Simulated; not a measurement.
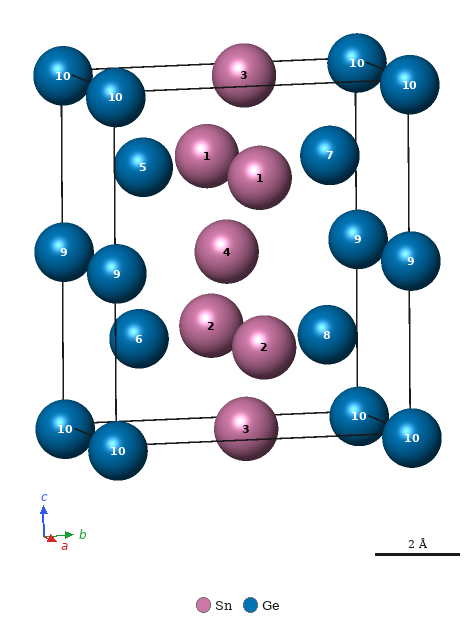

Fig. 1: The structure as given in the input (spheres-only view of the cell of the calculation, seen slightly off an axis; atoms are numbered from 1 in the order of the input).

Sn2Ge3: geometry relaxation (part 1 of 2)

The run: geometry relaxation of Sn2Ge3 (10 atoms in the cell). Method and program: DFT PBE, scalar-relativistic, plane waves, PAW.

The structure was made by a generator, so it may or may not be a known phase. The run did not end well. Figures and captions count atoms from 1; the log counts them from 0 in places.

Output:
```
Engine: dft, aarch64-unknown-linux-gnu
Pseudopotentials: kind: paw
Pseudopotential: Sn, paw, valence charge 14, recommended cutoff 420 eV (normal), Sn.paw
Pseudopotential: Ge, paw, valence charge 14, recommended cutoff 420 eV (normal), Ge.paw
Functional definition: PBE
  parameter kappa = 0.804
  parameter beta = 0.06672455060314922
  exchange = pbe_x(kappa = kappa, mu = beta*pi^2/3)
  correlation = pbe_c(beta = beta)
Crystal: 10 atoms, lattice volume = 259.510 Å³
Basis set: ecut = 420 eV, 5039 PW (Γ), exchange–correlation on 60×100×120 points (8 copies of the dense FFT grid, shifted against one another)
Bands: 84, of which v1, the nominal top of the filled ones, is band 70 counted from 1 (69 counted from 0)
Symmetry: 1 space group operations
Space group: P1 (ITA 1), of the structure as read, at distance tolerance 6.4e-5 Å
k-points: 52 of 96 (time reversal used)
Non-local potential: Sn, projectors of the file, l = 0: 2, l = 1: 2, l = 2: 2, l = 3: 2
Non-local potential: Ge, projectors of the file, l = 0: 2, l = 1: 2, l = 2: 3, l = 3: 1
PAW form: soft (Blöchl's): semilocal exchange-correlation on the pseudo side does not see the compensation charge
PAW one-centre angular grid: Sn, 590 points (default); XC on 64 Gauss nodes
PAW one-centre angular grid: Ge, 590 points (default); XC on 64 Gauss nodes
Initial density: superposition of atomic densities (neutral atoms: chi_scale 0, normalization atom), corrected by the library's trained network
Initial wavefunctions: pseudopotential atomic-orbital guess
Functional: x = pbe(κ = 0.804, μ = 0.2195149727645171), c = pbe(β = 0.06672455060314922)
SCF iter   1: F=—  HF=-49862.471790 eV  |F-HF|=—  |Δ(HF+E_count)|=         —  Δρ=1.55e-3  dr2=1.00e-2  ethr=1.77e-3  ⟨swp⟩=5.9  Hψ=16031  notcnv=0
preconditioner: auto → Kerker (q_TF=auto, 2.462 Å⁻¹)  [metal: Δε(μ)=0.005 eV  Ē_g=20.456 eV  σ=0.200 eV  W_gap=0.01  n_scr=72 (ndim 8)  ℏωp=27.3 eV  f_vac=0.000  D(μ)=5.80/eV (n_scr^D=38)]
SCF iter   2: F=—  HF=-49862.467519 eV  |F-HF|=—  |Δ(HF+E_count)|=   4.27e-3  Δρ=9.96e-4  dr2=4.27e-3  ethr=7.16e-6  ⟨swp⟩=2.0  Hψ=8656  notcnv=0
SCF iter   3: F=—  HF=-49862.467433 eV  |F-HF|=—  |Δ(HF+E_count)|=   8.61e-5  Δρ=5.40e-4  dr2=9.51e-4  ethr=3.05e-6  ⟨swp⟩=2.0  Hψ=7775  notcnv=0
SCF iter   4: F=—  HF=-49862.466864 eV  |F-HF|=—  |Δ(HF+E_count)|=   5.69e-4  Δρ=2.36e-4  dr2=1.50e-4  ethr=6.79e-7  ⟨swp⟩=2.0  Hψ=7779  notcnv=0
SCF iter   5: F=—  HF=-49862.466787 eV  |F-HF|=—  |Δ(HF+E_count)|=   7.67e-5  Δρ=7.44e-5  dr2=2.76e-5  ethr=1.07e-7  ⟨swp⟩=2.0  Hψ=7775  notcnv=0
SCF iter   6: F=—  HF=-49862.466803 eV  |F-HF|=—  |Δ(HF+E_count)|=   1.56e-5  Δρ=4.90e-5  dr2=6.01e-6  ethr=1.97e-8  ⟨swp⟩=2.8  Hψ=7258  notcnv=0
SCF iter   7: F=—  HF=-49862.466801 eV  |F-HF|=—  |Δ(HF+E_count)|=   1.91e-6  Δρ=1.98e-5  dr2=9.44e-7  ethr=4.30e-9  ⟨swp⟩=2.0  Hψ=7781  notcnv=0
SCF iter   8: F=—  HF=-49862.466801 eV  |F-HF|=—  |Δ(HF+E_count)|=   1.71e-7  Δρ=6.24e-6  dr2=1.12e-7  ethr=6.74e-10  ⟨swp⟩=2.0  Hψ=7780  notcnv=0
SCF iter   9: F=-49862.466800 eV  HF=-49862.466800 eV  |F-HF|=2.27e-8  |Δ(HF+E_count)|=   6.23e-8  Δρ=2.58e-6  dr2=2.69e-8  ethr=7.14e-11  ⟨swp⟩=8.9  Hψ=17567  notcnv=0
SCF 1 converged in 9 iterations: F = -49862.466800 eV  dr2 = 2.69e-8
  greatest PAW one-centre occupation: 0.998 electrons in one spin orbital (limit 2), on the Ge atom at site 9 (counted from 0), in its partial waves of l = 2
relax step   1: F+E_penalty+E_count = -49862.46680046 eV  Δ(F+E_penalty+E_count) = +0.000e0 eV  max|allowed force component| = 6.880e-1 eV/Å  Δτ_max = 0.0000 Å  P = -0.951 GPa  Ω = 259.510 Å³  (9 SCF iters, dr2 threshold 1.00e-7 eV, accepted)
Crystal: 10 atoms, lattice volume = 253.710 Å³
Basis set: ecut = 420 eV, 4929 PW (Γ), exchange–correlation on 60×100×120 points (8 copies of the dense FFT grid, shifted against one another)
Initial density: handed on by an earlier stage of this run
Initial wavefunctions: those handed on with the density
iter 1 solved again at ethr=5.29e-5 eV; its pass at ethr=3.10e-3 eV (dr2=7.40e-2 eV) is discarded
SCF iter   1: F=—  HF=-49862.728948 eV  |F-HF|=—  |Δ(HF+E_count)|=         —  Δρ=4.61e-3  dr2=7.36e-2  ethr=5.29e-5  ⟨swp⟩=1.0  Hψ=24222  notcnv=0
preconditioner: auto → Kerker (q_TF=auto, 2.471 Å⁻¹)  [metal: Δε(μ)=0.014 eV  Ē_g=20.530 eV  σ=0.200 eV  W_gap=0.04  n_scr=72 (ndim 8)  ℏωp=27.6 eV  f_vac=0.000  D(μ)=5.67/eV (n_scr^D=38)]
SCF iter   2: F=—  HF=-49862.722712 eV  |F-HF|=—  |Δ(HF+E_count)|=   6.24e-3  Δρ=2.78e-3  dr2=3.02e-2  ethr=5.26e-5  ⟨swp⟩=1.0  Hψ=4368  notcnv=0
SCF iter   3: F=—  HF=-49862.718955 eV  |F-HF|=—  |Δ(HF+E_count)|=   3.76e-3  Δρ=3.49e-4  dr2=6.03e-4  ethr=2.16e-5  ⟨swp⟩=2.0  Hψ=4798  notcnv=0
SCF iter   4: F=—  HF=-49862.718901 eV  |F-HF|=—  |Δ(HF+E_count)|=   5.47e-5  Δρ=1.67e-4  dr2=1.05e-4  ethr=4.31e-7  ⟨swp⟩=2.0  Hψ=8034  notcnv=0
SCF iter   5: F=—  HF=-49862.718881 eV  |F-HF|=—  |Δ(HF+E_count)|=   2.01e-5  Δρ=6.94e-5  dr2=2.83e-5  ethr=7.50e-8  ⟨swp⟩=2.0  Hψ=8016  notcnv=0
SCF iter   6: F=—  HF=-49862.718879 eV  |F-HF|=—  |Δ(HF+E_count)|=   1.60e-6  Δρ=2.83e-5  dr2=6.01e-6  ethr=2.02e-8  ⟨swp⟩=2.0  Hψ=7826  notcnv=0
SCF iter   7: F=-49862.718879 eV  HF=-49862.718879 eV  |F-HF|=1.10e-7  |Δ(HF+E_count)|=   3.02e-8  Δρ=8.28e-6  dr2=4.07e-7  ethr=7.14e-10  ⟨swp⟩=5.9  Hψ=18194  notcnv=0
SCF 2 converged in 7 iterations: F = -49862.718879 eV  dr2 = 4.07e-7
relax step   2: F+E_penalty+E_count = -49862.71887898 eV  Δ(F+E_penalty+E_count) = -2.521e-1 eV  max|allowed force component| = 2.919e-1 eV/Å  Δτ_max = 0.1954 Å  P = -0.144 GPa  Ω = 253.710 Å³  energy of the carried Pulay correction = +1.096e-3 eV  (7 SCF iters, dr2 threshold 1.00e-6 eV, accepted)
Crystal: 10 atoms, lattice volume = 251.618 Å³
Basis set: ecut = 420 eV, 4925 PW (Γ), exchange–correlation on 60×100×120 points (8 copies of the dense FFT grid, shifted against one another)
iter 1 solved again at ethr=6.25e-5 eV; its pass at ethr=3.10e-3 eV (dr2=8.75e-2 eV) is discarded
SCF iter   1: F=—  HF=-49862.957841 eV  |F-HF|=—  |Δ(HF+E_count)|=         —  Δρ=5.01e-3  dr2=8.73e-2  ethr=6.25e-5  ⟨swp⟩=1.0  Hψ=24098  notcnv=0
preconditioner: auto → Kerker (q_TF=auto, 2.474 Å⁻¹)  [metal: Δε(μ)=0.028 eV  Ē_g=20.586 eV  σ=0.200 eV  W_gap=0.08  n_scr=72 (ndim 8)  ℏωp=27.7 eV  f_vac=0.000  D(μ)=5.60/eV (n_scr^D=38)]
SCF iter   2: F=—  HF=-49862.950280 eV  |F-HF|=—  |Δ(HF+E_count)|=   7.56e-3  Δρ=3.05e-3  dr2=3.44e-2  ethr=6.24e-5  ⟨swp⟩=1.0  Hψ=4368  notcnv=0
SCF iter   3: F=—  HF=-49862.946442 eV  |F-HF|=—  |Δ(HF+E_count)|=   3.84e-3  Δρ=4.56e-4  dr2=5.70e-4  ethr=2.46e-5  ⟨swp⟩=2.0  Hψ=4849  notcnv=0
SCF iter   4: F=—  HF=-49862.946289 eV  |F-HF|=—  |Δ(HF+E_count)|=   1.53e-4  Δρ=2.23e-4  dr2=1.86e-4  ethr=4.07e-7  ⟨swp⟩=2.0  Hψ=8031  notcnv=0
SCF iter   5: F=—  HF=-49862.946283 eV  |F-HF|=—  |Δ(HF+E_count)|=   5.82e-6  Δρ=1.01e-4  dr2=4.55e-5  ethr=1.33e-7  ⟨swp⟩=2.0  Hψ=7983  notcnv=0
SCF iter   6: F=—  HF=-49862.946288 eV  |F-HF|=—  |Δ(HF+E_count)|=   4.46e-6  Δρ=3.42e-5  dr2=6.95e-6  ethr=3.25e-8  ⟨swp⟩=2.0  Hψ=6262  notcnv=0
SCF iter   7: F=-49862.946288 eV  HF=-49862.946289 eV  |F-HF|=1.94e-7  |Δ(HF+E_count)|=   7.35e-7  Δρ=1.07e-5  dr2=6.28e-7  ethr=7.14e-10  ⟨swp⟩=4.8  Hψ=20020  notcnv=0
SCF 3 converged in 7 iterations: F = -49862.946288 eV  dr2 = 6.28e-7
  greatest PAW one-centre occupation: 0.998 electrons in one spin orbital (limit 2), on the Ge atom at site 8 (counted from 0), in its partial waves of l = 2
relax step   3: F+E_penalty+E_count = -49862.94628841 eV  Δ(F+E_penalty+E_count) = -2.274e-1 eV  max|allowed force component| = 2.024e-1 eV/Å  Δτ_max = 0.2000 Å  P = +0.626 GPa  Ω = 251.618 Å³  energy of the carried Pulay correction = +1.497e-3 eV  (7 SCF iters, dr2 threshold 1.00e-6 eV, accepted)
Crystal: 10 atoms, lattice volume = 254.848 Å³
Basis set: ecut = 420 eV, 5005 PW (Γ), exchange–correlation on 60×100×120 points (8 copies of the dense FFT grid, shifted against one another)
iter 1 solved again at ethr=4.90e-5 eV; its pass at ethr=3.10e-3 eV (dr2=6.86e-2 eV) is discarded
SCF iter   1: F=—  HF=-49863.104814 eV  |F-HF|=—  |Δ(HF+E_count)|=         —  Δρ=4.62e-3  dr2=6.83e-2  ethr=4.90e-5  ⟨swp⟩=1.0  Hψ=22898  notcnv=0
```

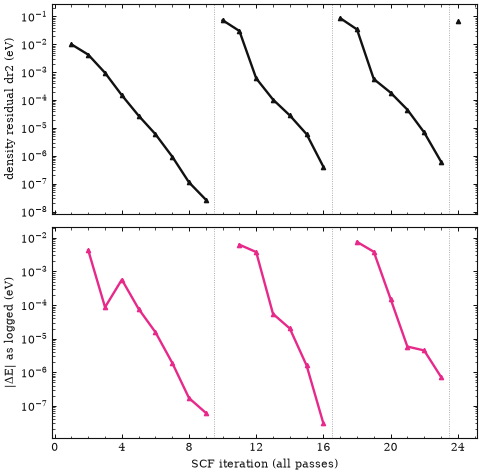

Fig. 2: Convergence of the self-consistent field: density residual dr2 and size of the energy change against the SCF iteration. Dotted lines part the SCF passes that the log prints in full.

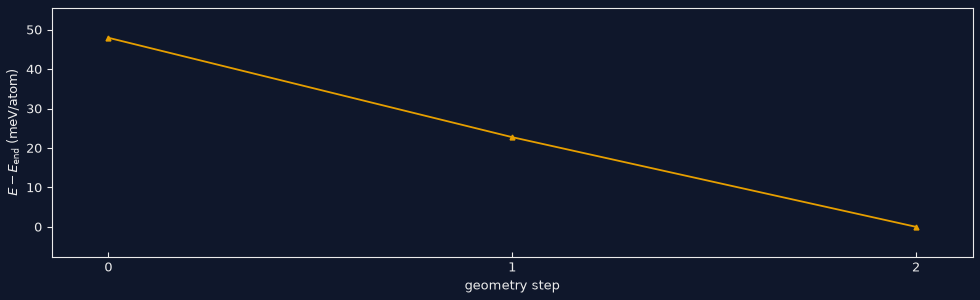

Fig. 3: Progress of the relaxation, step by step (the first geometry is step 0 here and step 1 in the log).

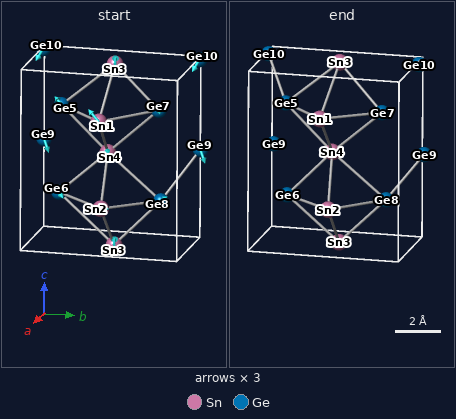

Fig. 4: Before (left) and after (right) the relaxation, at one scale (ball-and-stick view of the cell of the calculation, seen slightly off an axis). The teal arrows give the displacements (without the part carried along by the change of the cell), magnified 3 times. The run was cut off at its time limit before the relaxation converged, so the last structure is only a point on the way. The largest moves relative to the cell, 0.25 Å, are those of Sn1 and Sn3. Largest moves by element: Sn 0.25 Å, Ge 0.25 Å. The drawn cell changes as follows: a 4.168 → 4.232 Å (+1.5 %), b 7.342 → 7.062 Å (−3.8 %), c 8.482 → 8.423 Å (−0.7 %), α 89.8° → 90.0°, β 91.2° → 91.6°, γ 89.7° → 89.8°; the volume changes by −3.0 %. Among the contacts that change: Ge5–Ge10 3.139 → 2.780 Å, Sn3–Ge6 3.466 → 3.188 Å, Ge5–Ge7 2.740 → 2.486 Å, Ge8–Ge9 3.069 → 2.821 Å. Among the angles that change: Sn4–Ge6–Ge8 140.8° → 132.9°, Sn1–Ge7–Sn3 59.5° → 52.8°, Sn3–Ge7–Ge5 138.2° → 131.6°. The space group stays P1 (No. 1). Over 2 geometry steps the energy falls by 47.9 meV per atom. Largest force component: 0.69 eV/Å at the start, 0.2 eV/Å at the end. The pressure goes from −0.95 to 0.63 GPa. (Atoms are counted from 1 in the order of the input.)

```
preconditioner: auto → Kerker (q_TF=auto, 2.469 Å⁻¹)  [metal: Δε(μ)=0.015 eV  Ē_g=20.596 eV  σ=0.200 eV  W_gap=0.04  n_scr=72 (ndim 8)  ℏωp=27.5 eV  f_vac=0.003  D(μ)=5.12/eV (n_scr^D=34)]
Step cancelled. What follows is not a result of the run: it is the report of the last solve that finished, which converged after 7 SCF iterations.
Free energy (F): -49862.946288 eV
Harris-Foulkes:  -49862.946289 eV  (|F-HF|=1.94e-7)
Internal energy: -49862.832824 eV  (E = F + TS)
E sigma→0 (E₀):  -49862.889556 eV
Entropy (-TS):   -0.113464 eV (-11.346 meV/atom)
Fermi energy:    9.126576 eV
--- Per-component energies (eV) ---
  E_band       = -1255.751522
  E_kinetic    = 1401.880131
  E_local      = -17930.481371  (includes V_loc(G=0)·N_el)
  E_nonlocal   = 2359.931062
  E_hartree    = 8466.560897
  E_xc         = -1980.737799
  E_vxc        = -766.663124  (∫ρ·V_xc dr)
  E_paw        = -28639.565311  (= ΣΔE_a)
  E_vpaw       = -3253.515960  (= ΣTr[D̂ρ^β])
  E_aug_tail   = 0.001356  (compensation charges beyond the density's cutoff)
  E_ewald      = -13540.421790
  E_smearing   = -0.113464  (= −TS)
  E_closure    = -0.000000  (closes the sum)
  Σ components = -49862.946288   (vs F -49862.946288, Δ=0.00e0)
--- Forces (eV/Å), atoms counted from 1 ---
  atom   1  Sn     0.09216307     0.05704521     0.17632677
  atom   2  Sn     0.05290222    -0.10076832    -0.11960575
  atom   3  Sn    -0.09955945    -0.07153134    -0.05243488
  atom   4  Sn     0.10855576    -0.03417082    -0.00047501
  atom   5  Ge     0.13489812    -0.08328288    -0.08197601
  atom   6  Ge    -0.04563361    -0.01433652    -0.03802169
  atom   7  Ge    -0.07383579    -0.01442827     0.09303500
  atom   8  Ge     0.09006441    -0.09573403    -0.03338045
  atom   9  Ge    -0.08726283     0.20236971    -0.00483252
  atom  10  Ge    -0.17227137     0.15480438     0.06137755
  max |Σ_I F_I| component: 3.29e-5 eV/Å
```

Cost: the PBE cell relaxation behind this (10 atoms in its input) was stopped at its time limit after 9.2 min of wall time on one thread of Arm Neoverse V1, with a peak memory of 1 GiB. The command was `dft run input.yaml --threads 1 --pin off --max-ram 2560MiB --backend cpu --events-out ev --progress --plain --runs-dir out`. The host was shared with other jobs. The program was a development build.
